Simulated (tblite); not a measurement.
**Geometry relaxation of CH11N2Si3 (part 1 of 2)**

- system: CH11N2Si3, multiplicity 2, SMILES N[Si](C[SiH3])N[SiH3]
- method: GFN2-xTB geometry optimisation, gas phase (tblite 0.8.0)

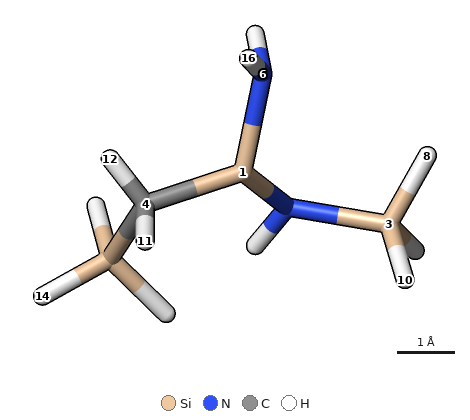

Fig. 1: The structure as given in the input (stick view, seen at a tilt; atoms are numbered from 1 in the order of the input).

## Input
```
{"job": {"kind": "relax", "xc": "GFN2-xTB", "basis": "xTB"}, "charge": 0, "multiplicity": 2}
Si    -0.087068     0.140214     0.619960
N     -1.614141     0.628885     1.464971
Si    -1.428964     1.439613     3.066450
C     -0.071146     0.245587    -1.208210
Si    -1.757189     0.664595    -1.812385
N      0.797413    -1.279441     1.328251
H     -2.359763     0.986408     0.841073
H     -0.778876     0.565670     3.977499
H     -2.730370     1.736617     3.605998
H     -0.679313     2.638813     2.927167
H      0.573564     1.030558    -1.521059
H      0.224126    -0.640108    -1.625493
H     -2.301591     1.763856    -1.047423
H     -1.700817     1.015211    -3.170276
H     -2.614358    -0.499087    -1.630413
H      1.759051    -1.407622     0.998194
H      0.256673    -2.120071     1.496270
```

The first line tells a small driver script what to run in tblite; the rest is the geometry in Å.

Machine: 1 CPU thread, shared host.

Launch command:
```bash
OMP_NUM_THREADS=1 python <driver script> task.json out
```

## What the program printed
```
step      E/eV     max force
  0    -509.74405    3.472
  1    -510.12018    1.670
  2    -510.28162    0.979
  3    -510.33264    0.892
  4    -510.39837    0.712
  5    -510.43696    0.429
  6    -510.46461    0.380
  7    -510.49096    0.466
  8    -510.52202    0.529
  9    -510.54647    0.382
 10    -510.56160    0.239
 11    -510.57312    0.279
 12    -510.58632    0.406
 13    -510.59896    0.359
 14    -510.60912    0.267
 15    -510.61835    0.230
 16    -510.62745    0.208
 17    -510.63460    0.195
 18    -510.63907    0.123
 19    -510.64167    0.102
 20    -510.64401    0.129
 21    -510.64714    0.161
 22    -510.65093    0.183
 23    -510.65432    0.141
 24    -510.65658    0.095
 25    -510.65795    0.071
 26    -510.65889    0.078
 27    -510.65992    0.085
 28    -510.66117    0.085
 29    -510.66241    0.081
 30    -510.66344    0.069
 31    -510.66431    0.069
 32    -510.66522    0.087
 33    -510.66622    0.100
 34    -510.66717    0.094
 35    -510.66795    0.083
 36    -510.66865    0.058
 37    -510.66939    0.100
 38    -510.67036    0.110
 39    -510.67157    0.082
 40    -510.67285    0.105
 41    -510.67418    0.117
 42    -510.67549    0.096
 43    -510.67638    0.136
 44    -510.67723    0.077
 45    -510.67800    0.074
 46    -510.67969    0.143
 47    -510.68126    0.140
 48    -510.68337    0.534
 49    -510.69180    0.246
 50    -510.69266    0.846
 51    -510.70326    0.229
 52    -510.70898    0.168
 53    -510.70712    0.826
 54    -510.71560    0.164
 55    -510.71842    0.149
 56    -510.72493    0.572
 57    -510.73078    0.131
 58    -510.73258    0.086
 59    -510.73517    0.117
 60    -510.73610    0.088
 61    -510.73716    0.054
 62    -510.73759    0.051
 63    -510.73849    0.052
 64    -510.73906    0.052
 65    -510.73963    0.051
 66    -510.74016    0.052
 67    -510.74087    0.057
 68    -510.74191    0.074
 69    -510.74312    0.075
 70    -510.74408    0.076
 71    -510.74477    0.090
 72    -510.74544    0.079
 73    -510.74628    0.105
 74    -510.74735    0.074
 75    -510.74831    0.112
 76    -510.74894    0.055
 77    -510.74930    0.051
 78    -510.74964    0.037
 79    -510.75012    0.071
 80    -510.75076    0.044
 81    -510.75139    0.111
 82    -510.75197    0.057
 83    -510.75256    0.054
 84    -510.75296    0.055
 85    -510.75340    0.071
 86    -510.75422    0.081
 87    -510.75520    0.084
 88    -510.75613    0.071
 89    -510.75692    0.051
 90    -510.75743    0.056
 91    -510.75785    0.100
 92    -510.75833    0.054
 93    -510.75906    0.083
 94    -510.76021    0.074
 95    -510.76117    0.069
 96    -510.76199    0.062
 97    -510.76269    0.078
 98    -510.76328    0.069
 99    -510.76386    0.058
100    -510.76478    0.076
101    -510.76603    0.094
102    -510.76712    0.095
103    -510.76746    0.080
104    -510.76797    0.050
105    -510.76823    0.046
106    -510.76890    0.041
107    -510.76929    0.059
108    -510.76995    0.078
109    -510.77049    0.100
110    -510.77119    0.062
111    -510.77199    0.062
112    -510.77270    0.060
113    -510.77334    0.063
114    -510.77397    0.052
115    -510.77459    0.055
116    -510.77516    0.066
117    -510.77580    0.095
118    -510.77673    0.091
119    -510.77810    0.102
120    -510.77970    0.128
121    -510.78075    0.137
122    -510.78185    0.087
123    -510.78247    0.063
124    -510.78372    0.115
125    -510.78449    0.121
126    -510.78561    0.091
127    -510.78708    0.136
128    -510.78759    0.067
129    -510.78808    0.053
130    -510.78867    0.078
131    -510.78923    0.078
132    -510.78993    0.059
133    -510.79039    0.054
134    -510.79076    0.038
135    -510.79103    0.054
136    -510.79132    0.039
137    -510.79163    0.053
138    -510.79194    0.035
139    -510.79219    0.034
140    -510.79255    0.035
141    -510.79291    0.043
142    -510.79322    0.042
143    -510.79347    0.028
144    -510.79368    0.070
145    -510.79393    0.033
146    -510.79423    0.032
147    -510.79464    0.055
148    -510.79494    0.066
149    -510.79546    0.063
150    -510.79605    0.053
151    -510.79692    0.061
152    -510.79780    0.067
153    -510.79854    0.062
154    -510.79906    0.088
155    -510.79981    0.084
156    -510.80073    0.058
157    -510.80172    0.080
158    -510.80301    0.079
159    -510.80398    0.065
160    -510.80485    0.085
161    -510.80580    0.107
162    -510.80695    0.100
163    -510.80700    0.336
164    -510.80928    0.120
165    -510.81029    0.076
166    -510.81117    0.176
167    -510.81171    0.104
168    -510.81212    0.049
169    -510.81252    0.050
170    -510.81288    0.049
171    -510.81336    0.062
172    -510.81371    0.058
173    -510.81410    0.051
174    -510.81450    0.080
175    -510.81489    0.087
176    -510.81526    0.075
177    -510.81567    0.067
178    -510.81615    0.037
179    -510.81658    0.046
180    -510.81738    0.060
181    -510.81826    0.106
182    -510.81907    0.092
183    -510.81868    0.233
184    -510.81891    0.291
185    -510.82042    0.089
186    -510.82103    0.064
187    -510.82170    0.056
188    -510.82232    0.118
189    -510.82312    0.042
190    -510.82396    0.120
191    -510.82480    0.093
192    -510.82577    0.050
193    -510.82661    0.039
194    -510.82685    0.063
195    -510.82723    0.098
196    -510.82776    0.080
197    -510.82814    0.048
198    -510.82845    0.041
199    -510.82866    0.061
200    -510.82886    0.036
201    -510.82886    0.036
202    -510.83427    0.160
203    -510.83549    0.135
204    -510.83759    0.104
205    -510.83812    0.117
206    -510.83926    0.026
207    -510.83947    0.048
208    -510.83966    0.039
209    -510.83981    0.008
210    -510.83984    0.050
211    -510.83992    0.013
212    -510.83999    0.010
213    -510.84003    0.017
214    -510.84005    0.016
215    -510.84007    0.007
```

## Trajectory as extended XYZ (Å, eV, eV/Å), 25 frames, from step=0 to step=215
```
17
Properties=species:S:1:pos:R:3:forces:R:3 step=0 energy=-509.74405
Si   -0.0871    0.1402    0.6200    0.7180  -0.2440   3.3880
N    -1.6141    0.6289    1.4650    0.7400   0.2400   0.1690
Si   -1.4290    1.4396    3.0664   -0.5800  -0.9520  -1.7380
C    -0.0711    0.2456   -1.2082   -0.7230   1.2930   0.0750
Si   -1.7572    0.6646   -1.8124   -1.2020  -0.2530   0.2980
N     0.7974   -1.2794    1.3283   -0.8840   1.4010  -0.6690
H    -2.3598    0.9864    0.8411    0.7130  -0.4280   0.7870
H    -0.7789    0.5657    3.9775    0.4560  -0.6620   0.4040
H    -2.7304    1.7366    3.6060   -0.5950   0.0940   0.0000
H    -0.6793    2.6388    2.9272    0.4980   0.8280  -0.1210
H     0.5736    1.0306   -1.5211    0.7400   0.4710  -0.2890
H     0.2241   -0.6401   -1.6255    0.9710  -2.1290  -1.0810
H    -2.3016    1.7639   -1.0474   -0.1930   0.4200   0.0660
H    -1.7008    1.0152   -3.1703   -0.0070   0.3540  -1.3770
H    -2.6144   -0.4991   -1.6304   -0.1820  -0.1470  -0.0060
H     1.7591   -1.4076    0.9982   -0.9070  -0.2300   0.2250
H     0.2567   -2.1201    1.4963    0.4370  -0.0560  -0.1310
17
Properties=species:S:1:pos:R:3:forces:R:3 step=9 energy=-510.54647
Si    0.0708    0.2660    0.7294   -0.1290  -0.1170   0.2780
N    -1.4378    0.6102    1.5428    0.0560   0.0120  -0.1950
Si   -1.4249    1.4217    3.0710    0.0510  -0.0940  -0.1050
C    -0.1045    0.2859   -1.1775    0.2410   0.0210   0.0660
Si   -1.8204    0.6629   -1.8544   -0.0820   0.0850  -0.0960
N     0.7034   -1.2252    1.3352    0.1510  -0.0750  -0.0130
H    -2.2101    0.8353    0.9335    0.0230  -0.0960   0.0380
H    -0.7427    0.4881    3.9497    0.0550  -0.0130   0.1840
H    -2.7946    1.7070    3.4988   -0.0350  -0.0550  -0.0610
H    -0.6755    2.6683    2.9188    0.0340   0.1320   0.1370
H     0.6080    1.0127   -1.5509    0.0090   0.2640  -0.1800
H     0.2699   -0.6590   -1.5595   -0.0870  -0.2360  -0.0170
H    -2.3632    1.8091   -1.1240   -0.0920   0.1050   0.0000
H    -1.7590    1.0310   -3.2690   -0.0010  -0.0550  -0.0550
H    -2.6859   -0.4963   -1.6590   -0.0880  -0.0770  -0.0210
H     1.6473   -1.4103    1.0324   -0.0220  -0.1710   0.1060
H     0.2064   -2.0978    1.4932   -0.0840   0.3670  -0.0670
17
Properties=species:S:1:pos:R:3:forces:R:3 step=18 energy=-510.63907
Si    0.1596    0.3140    0.7298   -0.0690  -0.0910  -0.0440
N    -1.3552    0.6181    1.5367    0.0880   0.0640  -0.0410
Si   -1.3875    1.4003    3.0771   -0.0150  -0.0120  -0.0150
C    -0.1009    0.3220   -1.1801    0.0880  -0.0250   0.0310
Si   -1.8343    0.6804   -1.8649   -0.0070   0.0260  -0.0410
N     0.7380   -1.1905    1.3666   -0.0390  -0.0270  -0.0550
H    -2.1758    0.7121    0.9556    0.1080  -0.0270   0.0430
H    -0.7276    0.5038    4.0213   -0.0020   0.0140   0.0350
H    -2.7930    1.6330    3.4019   -0.0740  -0.0400   0.0310
H    -0.6862    2.6890    3.0223    0.0210  -0.0100   0.0280
H     0.5910    1.0349   -1.6263    0.0050   0.0490  -0.0220
H     0.2372   -0.6555   -1.5262   -0.0430  -0.0270  -0.0900
H    -2.4210    1.8422   -1.1929   -0.0070   0.0460   0.0280
H    -1.7742    0.9824   -3.2982    0.0530  -0.0190  -0.0110
H    -2.7147   -0.4747   -1.6881   -0.0280  -0.0730   0.0610
H     1.6441   -1.5427    1.0969   -0.0780   0.0800   0.0160
H     0.0877   -1.9590    1.4791    0.0000   0.0730   0.0470
17
Properties=species:S:1:pos:R:3:forces:R:3 step=27 energy=-510.65992
Si    0.1867    0.3227    0.6915   -0.0120  -0.0480  -0.0280
N    -1.2962    0.6735    1.5277   -0.0090   0.0310  -0.0280
Si   -1.3883    1.3966    3.0921    0.0160   0.0010  -0.0070
C    -0.0989    0.3242   -1.2144    0.0620  -0.0040   0.0590
Si   -1.8448    0.6852   -1.8679    0.0570  -0.0020   0.0030
N     0.7171   -1.1823    1.3532   -0.0050  -0.0120  -0.0210
H    -2.1351    0.6655    0.9687    0.0040   0.0160   0.0300
H    -0.7383    0.5213    4.0667   -0.0180  -0.0340  -0.0010
H    -2.8126    1.5730    3.3894    0.0150  -0.0130  -0.0090
H    -0.6866    2.6855    3.0782   -0.0280   0.0190   0.0180
H     0.5855    1.0462   -1.6605   -0.0210  -0.0160  -0.0440
H     0.2159   -0.6519   -1.5916    0.0240   0.0420   0.0210
H    -2.4256    1.8566   -1.2073   -0.0020   0.0210  -0.0010
H    -1.7444    0.9493   -3.3045   -0.0460  -0.0010  -0.0440
H    -2.7098   -0.4783   -1.6529   -0.0320  -0.0180   0.0250
H     1.6198   -1.5605    1.1178   -0.0550  -0.0120   0.0000
H     0.0426   -1.9168    1.5243    0.0500   0.0290   0.0260
17
Properties=species:S:1:pos:R:3:forces:R:3 step=36 energy=-510.66865
Si    0.2054    0.3280    0.6664    0.0200   0.0000  -0.0180
N    -1.2559    0.7438    1.5073   -0.0250  -0.0160  -0.0100
Si   -1.3779    1.3923    3.0995   -0.0210   0.0090   0.0100
C    -0.0831    0.3328   -1.2401    0.0170  -0.0130   0.0420
Si   -1.8423    0.6814   -1.8744    0.0500  -0.0150   0.0260
N     0.7006   -1.1861    1.3337    0.0010   0.0140  -0.0270
H    -2.1175    0.6523    0.9928    0.0120   0.0010  -0.0480
H    -0.7626    0.4969    4.0789    0.0390  -0.0310  -0.0060
H    -2.8098    1.5232    3.3718   -0.0500   0.0110   0.0040
H    -0.7161    2.6985    3.1371    0.0280   0.0160   0.0220
H     0.5869    1.0576   -1.7053   -0.0200  -0.0130   0.0400
H     0.2448   -0.6420   -1.6084   -0.0220   0.0270  -0.0160
H    -2.4104    1.8700   -1.2319    0.0200   0.0070  -0.0030
H    -1.7789    0.9152   -3.3200   -0.0280  -0.0220  -0.0150
H    -2.7129   -0.4699   -1.6081   -0.0010  -0.0070   0.0080
H     1.5920   -1.5955    1.1128   -0.0250  -0.0070  -0.0170
H     0.0249   -1.8891    1.5986    0.0050   0.0400   0.0090
17
Properties=species:S:1:pos:R:3:forces:R:3 step=45 energy=-510.67800
Si    0.2218    0.3506    0.6573    0.0400  -0.0160  -0.0600
N    -1.2356    0.8046    1.4873   -0.0080  -0.0530  -0.0320
Si   -1.3911    1.3867    3.1027    0.0030  -0.0170  -0.0280
C    -0.0637    0.3368   -1.2504    0.0020   0.0240  -0.0100
Si   -1.8308    0.6652   -1.8721    0.0120  -0.0060   0.0330
N     0.6788   -1.1901    1.2822   -0.0230  -0.0120  -0.0070
H    -2.0884    0.6691    0.9663   -0.0130   0.0410   0.0100
H    -0.7649    0.4521    4.0383    0.0170  -0.0400   0.0330
H    -2.8283    1.4881    3.3612   -0.0270   0.0040   0.0040
H    -0.7384    2.6922    3.2270    0.0130   0.0110  -0.0200
H     0.5935    1.0786   -1.7049   -0.0130   0.0100  -0.0170
H     0.2799   -0.6267   -1.6335   -0.0100   0.0230   0.0540
H    -2.3510    1.8894   -1.2589   -0.0190   0.0180   0.0040
H    -1.8529    0.8392   -3.3276    0.0480  -0.0230  -0.0070
H    -2.7044   -0.4661   -1.5380   -0.0010  -0.0080   0.0310
H     1.5485   -1.6436    1.0637   -0.0440   0.0170  -0.0060
H     0.0143   -1.8165    1.7102    0.0220   0.0270   0.0180
17
Properties=species:S:1:pos:R:3:forces:R:3 step=54 energy=-510.71560
Si    0.2405    0.3909    0.6325   -0.0350  -0.0240   0.0330
N    -1.2325    0.8315    1.4487   -0.0690   0.0380   0.0200
Si   -1.4084    1.3340    3.0870   -0.0190   0.0020  -0.0300
C    -0.0206    0.3813   -1.2691    0.0140  -0.0400  -0.0060
Si   -1.8127    0.6287   -1.8327   -0.0020   0.0150  -0.0020
N     0.5472   -1.2328    1.1528   -0.0850  -0.0920  -0.0660
H    -2.0677    0.8289    0.8812    0.0810   0.0440   0.0600
H    -0.7743    0.3329    3.9459    0.0160  -0.0320   0.0590
H    -2.8420    1.4390    3.3555   -0.0440  -0.0480  -0.0070
H    -0.7759    2.6337    3.3247    0.0620   0.0180  -0.0320
H     0.5910    1.1468   -1.7472    0.0340  -0.0390   0.0610
H     0.3428   -0.5768   -1.6383    0.0670   0.0020  -0.0130
H    -2.2466    1.9244   -1.2986   -0.1130   0.0020  -0.0750
H    -1.8931    0.6423   -3.2972    0.0010   0.0100   0.0260
H    -2.6601   -0.4566   -1.3270   -0.0260   0.0280  -0.0110
H     1.4067   -1.7038    0.9334    0.0470  -0.0230   0.0350
H     0.0932   -1.6347    1.9591    0.0720   0.1390  -0.0510
17
Properties=species:S:1:pos:R:3:forces:R:3 step=63 energy=-510.73849
Si    0.2390    0.3821    0.6300   -0.0180   0.0040  -0.0130
N    -1.2232    0.8485    1.4525   -0.0270  -0.0120  -0.0070
Si   -1.4089    1.3228    3.0969   -0.0160   0.0180   0.0030
C    -0.0097    0.3796   -1.2688   -0.0280   0.0200  -0.0230
Si   -1.8073    0.6241   -1.8303    0.0070   0.0050  -0.0040
N     0.5011   -1.2709    1.1036   -0.0150  -0.0040   0.0320
H    -2.0558    0.8828    0.8846    0.0480   0.0210  -0.0040
H    -0.7837    0.3161    3.9602    0.0190  -0.0150   0.0230
H    -2.8492    1.3991    3.3525    0.0240   0.0020   0.0020
H    -0.7575    2.6173    3.3227    0.0010  -0.0100   0.0210
H     0.6064    1.1513   -1.7289   -0.0070   0.0180   0.0130
H     0.3699   -0.5691   -1.6479   -0.0150   0.0010   0.0180
H    -2.2953    1.9237   -1.3518   -0.0050   0.0050  -0.0220
H    -1.8863    0.6133   -3.2926    0.0120  -0.0180  -0.0260
H    -2.6669   -0.4365   -1.2963   -0.0020  -0.0150  -0.0200
H     1.3898   -1.7121    0.9317   -0.0170  -0.0070   0.0100
H     0.1248   -1.5624    1.9925    0.0390  -0.0120  -0.0030
17
Properties=species:S:1:pos:R:3:forces:R:3 step=72 energy=-510.74544
Si    0.2260    0.3701    0.6331    0.0480   0.0210   0.0040
N    -1.2282    0.8504    1.4596    0.0060   0.0000  -0.0050
Si   -1.4021    1.3082    3.1113   -0.0390   0.0190  -0.0090
C    -0.0214    0.3962   -1.2666   -0.0120  -0.0170  -0.0100
Si   -1.8138    0.6153   -1.8625    0.0310  -0.0030   0.0390
N     0.4828   -1.2801    1.1249   -0.0020   0.0020   0.0160
H    -2.0299    0.9792    0.8621   -0.0070   0.0380   0.0690
H    -0.7766    0.2925    3.9644    0.0180  -0.0230  -0.0210
H    -2.8418    1.3808    3.3673    0.0130   0.0130   0.0090
H    -0.7476    2.5974    3.3714   -0.0170  -0.0290  -0.0090
H     0.5996    1.1769   -1.7063   -0.0470   0.0120   0.0030
H     0.3732   -0.5439   -1.6504   -0.0030  -0.0260  -0.0090
H    -2.3138    1.9266   -1.4260    0.0010  -0.0090  -0.0220
H    -1.8856    0.5550   -3.3254    0.0300  -0.0050   0.0050
H    -2.6658   -0.4375   -1.3014   -0.0060  -0.0030  -0.0210
H     1.3529   -1.7372    0.9042   -0.0080   0.0010  -0.0110
H     0.1794   -1.5404    2.0508   -0.0060   0.0090  -0.0270
17
Properties=species:S:1:pos:R:3:forces:R:3 step=81 energy=-510.75139
Si    0.2177    0.3743    0.6388    0.0480  -0.0090   0.0200
N    -1.2343    0.8609    1.4705    0.0800  -0.0070   0.0580
Si   -1.3989    1.2855    3.1318   -0.0280   0.0260   0.0080
C    -0.0339    0.4009   -1.2577   -0.0190   0.0020  -0.0140
Si   -1.8179    0.5888   -1.8824   -0.0020  -0.0070   0.0120
N     0.4702   -1.2724    1.1425   -0.0460  -0.0050   0.0340
H    -1.9978    1.1299    0.8749   -0.0760   0.0350  -0.0730
H    -0.7619    0.2413    3.9367    0.0090  -0.0230  -0.0030
H    -2.8360    1.3713    3.3996    0.0170  -0.0120   0.0080
H    -0.7449    2.5680    3.4205    0.0020  -0.0060   0.0140
H     0.5634    1.2066   -1.6844    0.0020  -0.0130  -0.0220
H     0.3827   -0.5244   -1.6545    0.0260  -0.0050   0.0160
H    -2.3297    1.9180   -1.5223   -0.0060  -0.0070   0.0270
H    -1.8413    0.4848   -3.3438    0.0110  -0.0170  -0.0250
H    -2.6826   -0.4481   -1.3160   -0.0060   0.0030   0.0000
H     1.3003   -1.7692    0.8625    0.0100   0.0370  -0.0220
H     0.2321   -1.5066    2.0940   -0.0230   0.0090  -0.0390
```

Time and hardware: the GFN2-xTB geometry optimisation behind this (17 atoms in its input) took 8.6 s of wall time on one thread of Intel Xeon 6975P-C. The machine was shared with other jobs, which can slow a run.
